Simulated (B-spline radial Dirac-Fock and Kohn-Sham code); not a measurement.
Atomic Ra. The calculation used a dispersion relation over the photoeffect in a Dirac–Hartree–Slater potential, tabulated edges, no fine structure (a B-spline radial atomic code).

Before looking at the plot, say what to expect. Its caption: Anomalous X-ray scattering factors f′ and f″ against photon energy at the marked points (none within 2.5 % of an edge; lines break at edges).

Edges in the range: L1 19.24 keV, L2 18.48 keV, L3 15.44 keV, M1 4.822 keV, M2 4.490 keV, M3 3.792 keV, M4 3.248 keV, M5 3.105 keV, N1 1.208 keV, N2 1.058 keV, N3 879.0 eV, N4 636.0 eV, N5 603.0 eV. f″ steps up at an edge and f′ dips there, most visibly at the strong ones. At Cu Kα (8.048 keV) f′ = −3.96 and f″ = 11.5. At Mo Kα (17.48 keV) f′ = −6.63 and f″ = 8.19. At Cr Kα (5.415 keV) f′ = −6.76 and f″ = 20.7.

The result:

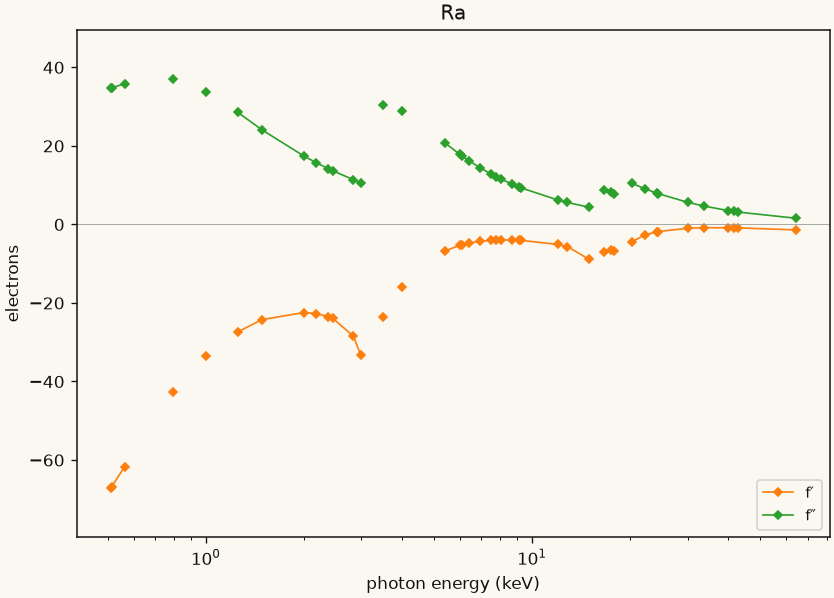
